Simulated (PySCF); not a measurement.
**What a change does: single-point calculation on H2**

System: H2.
Method of run 1: RKS wB97M-V/def2-TZVPP, density fitting (PySCF 2.14.0).

The geometry comes from this level: PBE0-D4/def2-TZVP. Text and figures count atoms from 1; the logs count them from 0 in places.

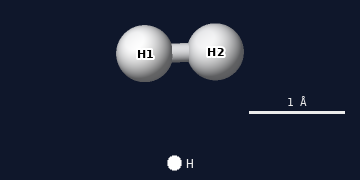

Figure 1. The structure as given in the input (ball-and-stick view, seen at an oblique angle; atoms are numbered from 1 in the order of the input).

Input file, run 1:
```python
import json, numpy as np
from pyscf import gto, scf, dft, mp, cc
EV, BOHR = 27.211386245988, 0.529177210903
mol = gto.M(atom="""
H 1.062606 -0.595654 -2.308141
H 1.329369 -0.647894 -1.613631
""", basis="def2-tzvpp", charge=0, spin=0, max_memory=7225, verbose=0)
def mean_field(mol, dm=None):
    mf = dft.RKS(mol, xc="wb97m-v").density_fit()
    mf.conv_tol = 1e-9; mf.grids.level = 4
    mf.kernel(dm0=dm)
    if not mf.converged: mf = mf.newton().run(mf.mo_coeff, mf.mo_occ)
    assert mf.converged
    return mf
def d4(mol):
    return 0.0, np.zeros((2, 3))
def energy_and_gradient(mol, dm=None):
    mf = mean_field(mol, dm); e, g = d4(mol)
    return mf, (mf.e_tot + e) * EV, (mf.nuc_grad_method().kernel()[:2] + g) * EV / BOHR
out = {}
mf = mean_field(mol); e = d4(mol)[0]
out.update(energy=(mf.e_tot + e) * EV, converged=True, dispersion=e * EV)
out['s2'] = mf.spin_square()[0]; out['nelec'] = mol.nelec
print(f"Total energy {out['energy']:.6f} eV, <S^2> {out['s2']:.4f}")
json.dump(out, open("out.json", "w"), default=float)
```

Command:
```bash
OMP_NUM_THREADS=4 python run.py
```

Hardware: 4 threads of Arm Neoverse V1, 23 GiB of memory available, shared host.

Output (run 1):
```
Total energy -31.601833 eV, <S^2> 0.0000
```

The input of run 2 differs as follows (lines with − go, lines with + come):
```diff
-    mf = dft.RKS(mol, xc="wb97m-v").density_fit()
+    mf = dft.RKS(mol, xc="slater,pw").density_fit()
```

Predict how the results change.

The total energies belong to different methods, so their difference says nothing on which is more stable or more accurate. The functional changes from wb97m-v to slater,pw.

Output (run 2):
```
Total energy -30.938055 eV, <S^2> 0.0000
```

The two runs side by side:

```csv
quantity,run 1,run 2
outcome,converged,converged
total energy (hartree),−1.161346,−1.136953
basis functions,28,28
wall time (shared host),3.3 s,0.8 s
```
